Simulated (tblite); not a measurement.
# C₄H₁₂N₂OSi₂: geometry relaxation (part 1 of 4)

The run: geometry relaxation of C₄H₁₂N₂OSi₂. Method and program: GFN2-xTB geometry optimisation, gas phase (tblite 0.8.0).

It belongs to a series of runs on one base structure; here: H on C replaced by CH=NMe.

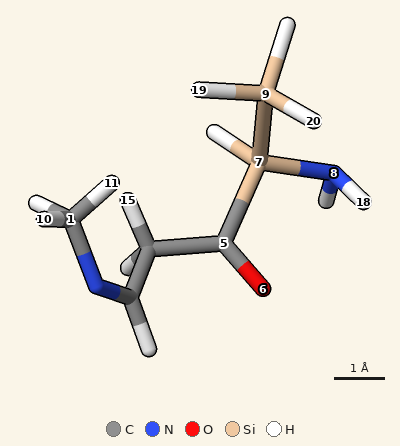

**Figure 1.** The input geometry (stick view, seen at a tilt; atoms are numbered from 1 in the order of the input).

Input:
```
{"job": {"kind": "relax", "xc": "GFN2-xTB", "basis": "xTB"}, "charge": 0, "multiplicity": 1}
C      2.903200    -1.220000     0.170200
N      3.072600     0.227200     0.220000
C      2.171300     1.000700    -0.227700
C      0.856400     0.617700    -0.876900
C     -0.327000     1.177800    -0.127900
O     -0.337200     2.251100     0.455500
Si    -1.969300     0.238900    -0.187300
N     -3.320700     1.274200     0.032300
Si    -1.773400    -1.422200     1.440500
H      3.761600    -1.706700     0.623400
H      2.012900    -1.535900     0.739500
H      2.815200    -1.573700    -0.860500
H      2.347200     2.092100    -0.154800
H      0.852200     1.025400    -1.884700
H      0.764100    -0.465500    -0.947400
H     -2.154100    -0.380900    -1.509100
H     -3.373300     1.921200    -0.753200
H     -3.147600     1.861000     0.837400
H     -0.554800    -2.217000     1.168700
H     -1.653900    -0.819700     2.802500
H     -2.954300    -2.328700     1.417900
```

The first line tells a small driver script what to run in tblite; the rest is the geometry in Å.

Command:
```bash
OMP_NUM_THREADS=1 python <driver script> task.json out
```

Log:
```
step      E/eV     max force
  0    -761.77119    1.583
  1    -761.85037    0.869
  2    -761.90404    0.646
  3    -761.92446    0.349
  4    -761.93904    0.294
  5    -761.94739    0.269
  6    -761.95619    0.192
  7    -761.96209    0.273
  8    -761.96602    0.186
  9    -761.96888    0.119
 10    -761.97221    0.133
 11    -761.97628    0.188
 12    -761.98178    0.238
 13    -761.98607    0.171
 14    -761.98860    0.085
 15    -761.99031    0.097
 16    -761.99220    0.135
 17    -761.99431    0.149
 18    -761.99627    0.098
 19    -761.99803    0.103
 20    -761.99994    0.118
 21    -762.00210    0.121
 22    -762.00408    0.099
 23    -762.00545    0.094
 24    -762.00635    0.076
 25    -762.00707    0.073
 26    -762.00776    0.074
 27    -762.00843    0.061
 28    -762.00912    0.065
 29    -762.00995    0.069
 30    -762.01099    0.082
 31    -762.01212    0.072
 32    -762.01311    0.075
 33    -762.01383    0.052
 34    -762.01437    0.050
 35    -762.01489    0.054
 36    -762.01540    0.060
 37    -762.01584    0.046
 38    -762.01622    0.045
 39    -762.01659    0.043
 40    -762.01704    0.065
 41    -762.01760    0.068
 42    -762.01821    0.057
 43    -762.01881    0.060
 44    -762.01940    0.049
 45    -762.02008    0.074
 46    -762.02100    0.077
 47    -762.02199    0.072
 48    -762.02293    0.072
 49    -762.02364    0.061
 50    -762.02423    0.048
 51    -762.02469    0.048
 52    -762.02514    0.049
 53    -762.02559    0.056
 54    -762.02604    0.046
 55    -762.02640    0.040
 56    -762.02675    0.041
 57    -762.02713    0.054
 58    -762.02762    0.063
 59    -762.02819    0.049
 60    -762.02880    0.071
 61    -762.02946    0.077
 62    -762.03041    0.084
 63    -762.03183    0.102
 64    -762.03364    0.107
 65    -762.03515    0.138
 66    -762.03636    0.114
 67    -762.03707    0.195
 68    -762.03837    0.099
 69    -762.03951    0.091
 70    -762.04065    0.079
 71    -762.04162    0.089
 72    -762.04321    0.095
 73    -762.04473    0.143
 74    -762.04590    0.108
 75    -762.04709    0.173
 76    -762.04832    0.092
 77    -762.04976    0.052
 78    -762.05096    0.099
 79    -762.05188    0.104
 80    -762.05293    0.116
 81    -762.05454    0.101
 82    -762.05629    0.104
 83    -762.05493    0.402
 84    -762.05804    0.117
 85    -762.05869    0.080
 86    -762.06025    0.104
 87    -762.06143    0.132
 88    -762.06271    0.149
 89    -762.06397    0.100
 90    -762.06502    0.131
 91    -762.06610    0.078
 92    -762.06688    0.117
 93    -762.06804    0.052
 94    -762.06882    0.061
 95    -762.06956    0.059
 96    -762.07039    0.069
 97    -762.07130    0.061
 98    -762.07211    0.060
 99    -762.07269    0.056
100    -762.07319    0.055
101    -762.07373    0.055
102    -762.07442    0.069
103    -762.07507    0.073
104    -762.07578    0.063
105    -762.07659    0.065
106    -762.07744    0.072
107    -762.07828    0.085
108    -762.07910    0.134
109    -762.07991    0.088
110    -762.08117    0.079
111    -762.08264    0.090
112    -762.08309    0.065
113    -762.08355    0.049
114    -762.08396    0.060
115    -762.08446    0.074
116    -762.08501    0.051
117    -762.08560    0.044
118    -762.08613    0.068
119    -762.08670    0.076
120    -762.08755    0.076
121    -762.08860    0.086
122    -762.08964    0.072
123    -762.09052    0.058
124    -762.09128    0.057
125    -762.09197    0.061
126    -762.09242    0.091
127    -762.09295    0.048
128    -762.09326    0.042
129    -762.09350    0.040
130    -762.09383    0.047
131    -762.09417    0.051
132    -762.09447    0.038
133    -762.09467    0.027
134    -762.09479    0.023
135    -762.09492    0.022
136    -762.09506    0.035
137    -762.09524    0.041
138    -762.09544    0.030
139    -762.09562    0.033
140    -762.09578    0.031
141    -762.09593    0.033
142    -762.09613    0.042
143    -762.09640    0.050
144    -762.09672    0.050
145    -762.09708    0.044
146    -762.09753    0.056
147    -762.09818    0.071
148    -762.09917    0.086
149    -762.10018    0.076
150    -762.10129    0.079
151    -762.10203    0.060
152    -762.10303    0.071
153    -762.10374    0.087
154    -762.10481    0.077
155    -762.10581    0.067
156    -762.10721    0.091
157    -762.10881    0.111
158    -762.11040    0.140
159    -762.11242    0.083
160    -762.11385    0.082
161    -762.11470    0.092
162    -762.11542    0.072
163    -762.11592    0.056
164    -762.11632    0.051
165    -762.11694    0.067
166    -762.11775    0.067
167    -762.11854    0.065
168    -762.11946    0.055
169    -762.12018    0.068
170    -762.12066    0.060
171    -762.12104    0.048
172    -762.12150    0.049
173    -762.12247    0.090
174    -762.12347    0.103
175    -762.12503    0.094
176    -762.12649    0.096
177    -762.12671    0.162
178    -762.12826    0.070
179    -762.12882    0.059
180    -762.12970    0.056
181    -762.13031    0.054
182    -762.13114    0.056
183    -762.13202    0.067
184    -762.13283    0.064
185    -762.13339    0.079
186    -762.13380    0.079
187    -762.13435    0.077
188    -762.13482    0.053
189    -762.13515    0.041
190    -762.13541    0.028
191    -762.13573    0.050
192    -762.13613    0.043
193    -762.13666    0.043
194    -762.13718    0.050
195    -762.13775    0.043
196    -762.13820    0.062
197    -762.13873    0.087
198    -762.13932    0.056
199    -762.14007    0.045
200    -762.14058    0.044
201    -762.14112    0.047
202    -762.14155    0.040
203    -762.14200    0.038
204    -762.14248    0.036
205    -762.14294    0.044
206    -762.14332    0.045
207    -762.14361    0.040
208    -762.14386    0.040
209    -762.14408    0.039
210    -762.14424    0.021
211    -762.14432    0.020
212    -762.14440    0.020
213    -762.14447    0.019
214    -762.14456    0.022
215    -762.14468    0.035
216    -762.14485    0.046
217    -762.14514    0.054
218    -762.14558    0.056
219    -762.14624    0.059
220    -762.14711    0.066
221    -762.14803    0.063
222    -762.14891    0.098
223    -762.14933    0.077
224    -762.15017    0.055
225    -762.15055    0.054
226    -762.15104    0.050
227    -762.15152    0.049
228    -762.15194    0.061
229    -762.15227    0.043
230    -762.15250    0.038
231    -762.15268    0.029
232    -762.15284    0.035
233    -762.15297    0.028
234    -762.15309    0.028
235    -762.15318    0.029
236    -762.15326    0.025
237    -762.15334    0.021
238    -762.15343    0.025
239    -762.15352    0.020
240    -762.15365    0.022
241    -762.15382    0.025
242    -762.15403    0.029
243    -762.15428    0.037
244    -762.15457    0.039
245    -762.15483    0.051
246    -762.15509    0.033
247    -762.15533    0.032
248    -762.15556    0.031
249    -762.15571    0.031
250    -762.15589    0.025
251    -762.15604    0.030
252    -762.15620    0.034
253    -762.15630    0.030
254    -762.15642    0.024
255    -762.15651    0.021
256    -762.15663    0.024
257    -762.15672    0.025
258    -762.15685    0.026
259    -762.15694    0.021
260    -762.15701    0.018
261    -762.15707    0.020
262    -762.15714    0.025
263    -762.15720    0.026
264    -762.15725    0.017
265    -762.15728    0.014
266    -762.15731    0.014
267    -762.15735    0.015
268    -762.15738    0.012
269    -762.15741    0.009
```

Trajectory as extended XYZ (Å, eV, eV/Å), 39 of the 270 frames kept, from step=0 to step=269:
```
21
Properties=species:S:1:pos:R:3:forces:R:3 step=0 energy=-761.77119
C     2.9032   -1.2200    0.1702   -0.2940   0.3310   0.1050
N     3.0726    0.2272    0.2200   -0.8230   0.1570  -0.2490
C     2.1713    1.0007   -0.2277    0.6080  -0.1590   0.0880
C     0.8564    0.6177   -0.8769    0.7030  -0.0160   0.5280
C    -0.3270    1.1778   -0.1279   -0.1810   0.8910  -0.2750
O    -0.3372    2.2511    0.4555    0.3950  -0.4250  -0.1720
Si   -1.9693    0.2389   -0.1873   -0.0240  -1.5730   0.1770
N    -3.3207    1.2742    0.0323    0.3070   0.6720  -0.2370
Si   -1.7734   -1.4222    1.4405   -0.3080   0.2160   0.2030
H     3.7616   -1.7067    0.6234    0.2030   0.2130   0.0420
H     2.0129   -1.5359    0.7395    0.1710   0.0970  -0.2140
H     2.8152   -1.5737   -0.8605   -0.0370  -0.0060   0.0340
H     2.3472    2.0921   -0.1548   -0.0210  -0.7680   0.0490
H     0.8522    1.0254   -1.8847   -0.1290   0.1720  -0.1070
H     0.7641   -0.4655   -0.9474   -0.1370   0.0040  -0.0290
H    -2.1541   -0.3809   -1.5091    0.0980   0.1720  -0.0900
H    -3.3733    1.9212   -0.7532   -0.3980  -0.0420   0.1230
H    -3.1476    1.8610    0.8374   -0.3600   0.1070   0.2380
H    -0.5548   -2.2170    1.1687   -0.2090   0.0520   0.1210
H    -1.6539   -0.8197    2.8025   -0.0050  -0.3210  -0.3970
H    -2.9543   -2.3287    1.4179    0.4410   0.2270   0.0630
21
Properties=species:S:1:pos:R:3:forces:R:3 step=7 energy=-761.96209
C     2.8981   -1.2149    0.1744    0.0220  -0.0030   0.0080
N     3.0566    0.2144    0.2318   -0.2280   0.1010  -0.1100
C     2.1781    0.9839   -0.2351    0.0950  -0.0840   0.0590
C     0.8717    0.6185   -0.8795    0.1730  -0.0060  -0.0470
C    -0.3330    1.1953   -0.1657    0.1430  -0.0480  -0.0300
O    -0.2948    2.2418    0.4399   -0.0250   0.1430   0.0500
Si   -1.9654    0.1788   -0.1945   -0.0190   0.0000  -0.0290
N    -3.2442    1.3135    0.0255   -0.1330  -0.0270   0.0150
Si   -1.7865   -1.4180    1.4582   -0.1010   0.1150  -0.0210
H     3.7849   -1.6533    0.6279   -0.0020  -0.0560   0.0160
H     2.0099   -1.5364    0.7271    0.0640  -0.0560   0.0240
H     2.8090   -1.5734   -0.8561    0.0420  -0.0120   0.0400
H     2.3703    2.0450   -0.1375   -0.0130   0.0460   0.0030
H     0.8445    1.0476   -1.8849    0.0200  -0.0110  -0.0290
H     0.7451   -0.4600   -0.9507   -0.0110  -0.0420  -0.1090
H    -2.1408   -0.3627   -1.5536    0.0330   0.0960   0.0180
H    -3.4376    1.9286   -0.7505   -0.0790   0.0350  -0.0140
H    -3.2113    1.8714    0.8659   -0.0440  -0.0190   0.0310
H    -0.5875   -2.2165    1.1967    0.0740  -0.0940   0.0370
H    -1.6505   -0.8535    2.8007   -0.0050  -0.0400   0.0340
H    -2.9253   -2.3332    1.4387   -0.0050  -0.0380   0.0530
21
Properties=species:S:1:pos:R:3:forces:R:3 step=14 energy=-761.98860
C     2.9096   -1.2243    0.1847    0.0220  -0.0150   0.0280
N     3.0428    0.2079    0.2482   -0.0160  -0.0210  -0.0390
C     2.1862    0.9798   -0.2468   -0.0500  -0.0360   0.0580
C     0.8902    0.6213   -0.9149   -0.0140   0.0220  -0.0060
C    -0.3063    1.2057   -0.1798   -0.0400  -0.0060  -0.0340
O    -0.2621    2.2591    0.4167    0.0560  -0.0060  -0.0390
Si   -1.9641    0.2092   -0.1974    0.0190  -0.0070   0.0020
N    -3.2750    1.3124    0.0252   -0.0010  -0.0260   0.0250
Si   -1.8007   -1.4053    1.4574   -0.0100   0.0110   0.0040
H     3.8000   -1.6528    0.6398    0.0680  -0.0100   0.0170
H     2.0365   -1.5755    0.7418   -0.0210   0.0250  -0.0080
H     2.8324   -1.5890   -0.8438   -0.0010   0.0170   0.0070
H     2.3687    2.0445   -0.1295   -0.0060  -0.0780  -0.0310
H     0.8640    1.0599   -1.9152    0.0290   0.0750  -0.0260
H     0.7515   -0.4558   -1.0163    0.0260   0.0170   0.0170
H    -2.1153   -0.2935   -1.5757    0.0000   0.0420   0.0550
H    -3.5126    1.9356   -0.7343    0.0120  -0.0660   0.0190
H    -3.2724    1.8501    0.8797   -0.0390  -0.0320   0.0210
H    -0.6091   -2.2353    1.2397    0.0550  -0.0010  -0.0530
H    -1.6569   -0.8873    2.8184   -0.0210   0.0710   0.0160
H    -2.9163   -2.3498    1.4805   -0.0660   0.0230  -0.0340
21
Properties=species:S:1:pos:R:3:forces:R:3 step=21 energy=-762.00210
C     2.9267   -1.2398    0.1976   -0.0350   0.0250  -0.0030
N     3.0327    0.1926    0.2547    0.0710   0.0360   0.0440
C     2.1776    0.9605   -0.2459    0.0980   0.0210  -0.0150
C     0.8960    0.6240   -0.9465   -0.0280   0.0250   0.0780
C    -0.2919    1.2185   -0.2007   -0.1030  -0.0610   0.0200
O    -0.2273    2.2785    0.3819    0.0190   0.0210  -0.0460
Si   -1.9558    0.2231   -0.1783    0.0500   0.0140  -0.0450
N    -3.2998    1.2850    0.0473    0.0440   0.0160   0.0140
Si   -1.8055   -1.4035    1.4655    0.0240   0.0220  -0.0280
H     3.8258   -1.6547    0.6521   -0.0080   0.0180   0.0100
H     2.0536   -1.5926    0.7518   -0.0110  -0.0450   0.0210
H     2.8526   -1.6009   -0.8304   -0.0030  -0.0490  -0.0450
H     2.3652    2.0235   -0.1331    0.0010  -0.0150   0.0240
H     0.8991    1.1007   -1.9296   -0.0030  -0.0180  -0.0290
H     0.7575   -0.4510   -1.0644   -0.0460   0.0340  -0.0460
H    -2.1052   -0.2365   -1.5702   -0.0140  -0.0300   0.0260
H    -3.5499    1.8998   -0.7159    0.0120  -0.0520   0.0680
H    -3.3346    1.8147    0.9065   -0.0300  -0.0430  -0.0130
H    -0.6086   -2.2315    1.2345   -0.0490   0.0350   0.0060
H    -1.6763   -0.8644    2.8223    0.0020   0.0130  -0.0110
H    -2.9407   -2.3292    1.4793    0.0090   0.0350  -0.0280
21
Properties=species:S:1:pos:R:3:forces:R:3 step=28 energy=-762.00912
C     2.9327   -1.2490    0.2032   -0.0050   0.0010  -0.0070
N     3.0391    0.1838    0.2582   -0.0210   0.0050   0.0380
C     2.1863    0.9533   -0.2433    0.0230   0.0010  -0.0390
C     0.9034    0.6302   -0.9537   -0.0120  -0.0050  -0.0100
C    -0.2841    1.2269   -0.2123   -0.0310   0.0300  -0.0160
O    -0.2176    2.2995    0.3464   -0.0130   0.0400   0.0040
Si   -1.9405    0.2311   -0.1772    0.0100   0.0200  -0.0130
N    -3.2993    1.2625    0.0674   -0.0270   0.0100  -0.0090
Si   -1.8070   -1.3853    1.4621    0.0300  -0.0400   0.0280
H     3.8341   -1.6550    0.6611    0.0010  -0.0170  -0.0030
H     2.0633   -1.6117    0.7587   -0.0050   0.0210   0.0000
H     2.8610   -1.6165   -0.8237    0.0000  -0.0190  -0.0220
H     2.3705    2.0163   -0.1248    0.0200  -0.0150   0.0200
H     0.9152    1.1159   -1.9326    0.0220   0.0410  -0.0180
H     0.7468   -0.4373   -1.1027    0.0210  -0.0430   0.0440
H    -2.1069   -0.2263   -1.5642   -0.0020  -0.0410  -0.0330
H    -3.5717    1.8694   -0.6912   -0.0160   0.0250   0.0110
H    -3.3785    1.7737    0.9331    0.0150  -0.0400   0.0170
H    -0.6189   -2.2220    1.2337   -0.0150   0.0060   0.0200
H    -1.6858   -0.8443    2.8182    0.0060   0.0030   0.0010
H    -2.9511   -2.2984    1.4622   -0.0010   0.0170  -0.0130
21
Properties=species:S:1:pos:R:3:forces:R:3 step=35 energy=-762.01489
C     2.9338   -1.2613    0.2046   -0.0140  -0.0080   0.0000
N     3.0376    0.1714    0.2654   -0.0060  -0.0140  -0.0290
C     2.1955    0.9488   -0.2426   -0.0280   0.0170   0.0430
C     0.9113    0.6453   -0.9622    0.0170  -0.0090   0.0010
C    -0.2845    1.2553   -0.2386    0.0350  -0.0120  -0.0120
O    -0.2218    2.3362    0.3045   -0.0240  -0.0040  -0.0240
Si   -1.9308    0.2403   -0.1932    0.0170   0.0010   0.0310
N    -3.3086    1.2385    0.0760   -0.0120  -0.0120  -0.0020
Si   -1.7999   -1.3648    1.4596    0.0210  -0.0440   0.0230
H     3.8344   -1.6697    0.6635   -0.0090   0.0070  -0.0050
H     2.0647   -1.6199    0.7627   -0.0170  -0.0100  -0.0100
H     2.8640   -1.6337   -0.8218   -0.0200   0.0220   0.0060
H     2.3896    2.0070   -0.1066    0.0070   0.0330  -0.0050
H     0.9370    1.1355   -1.9403    0.0300  -0.0230   0.0120
H     0.7523   -0.4236   -1.1045   -0.0110  -0.0010  -0.0050
H    -2.1082   -0.2522   -1.5670    0.0120   0.0100  -0.0300
H    -3.6026    1.8695   -0.6536    0.0050   0.0260  -0.0010
H    -3.4022    1.7020    0.9663   -0.0040  -0.0070   0.0100
H    -0.6246   -2.2232    1.2517   -0.0050   0.0130   0.0090
H    -1.6859   -0.8264    2.8186   -0.0040  -0.0010  -0.0240
H    -2.9600   -2.2582    1.4360    0.0100   0.0150   0.0140
```

Cost: the GFN2-xTB geometry optimisation behind this (21 atoms in its input) took 2.7 s (wall time) on one thread of Arm Neoverse V1, with a peak memory of 0.18 GiB. The host was shared, so the time is rough.
